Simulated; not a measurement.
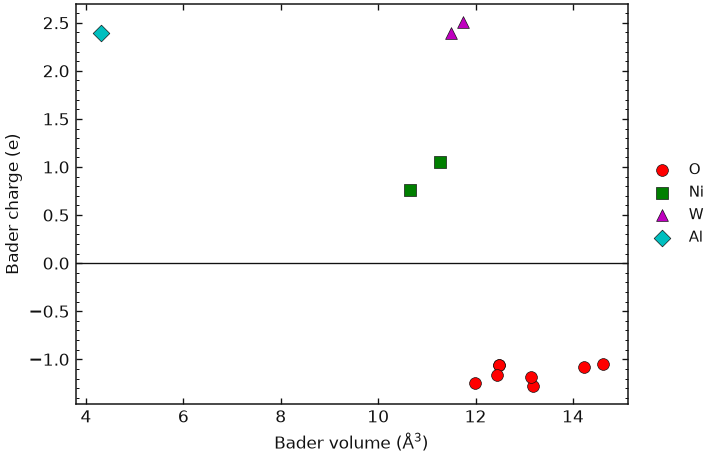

Bader charges of the atoms (positive: electrons lost), against the volumes of their basins. System: AlNi2W2O8 (defect cell), 13 atoms in the cell. Computed with an electronic-structure code: DFT with a composed functional (0.45 Slater + 0.55 RPBE exchange, PBE correlation), PAW plane waves, no spin polarisation, 4×3×4 k mesh.

The Bader charges are W from +2.40 to +2.50 e, Al +2.39 e, Ni from +0.76 to +1.05 e and O from −1.27 to −1.05 e. Summed over the cell, W gives up most (4.9 e) and O takes most (9.1 e). The charges of the Ni atoms differ by up to 0.29 e, so they sit on unlike sites. O has the largest basins, 13.1 Å³ on average, and Al the smallest, 4.3 Å³.

The atoms aren't at rest in this cell (largest force 7.4 eV/Å), so the relaxed material can differ. Spin-orbit coupling is left out, which matters for W.

Timing: the run behind this (13 atoms in its input) took 3.2 min of wall time on one thread (processor not recorded). The program was a development build.
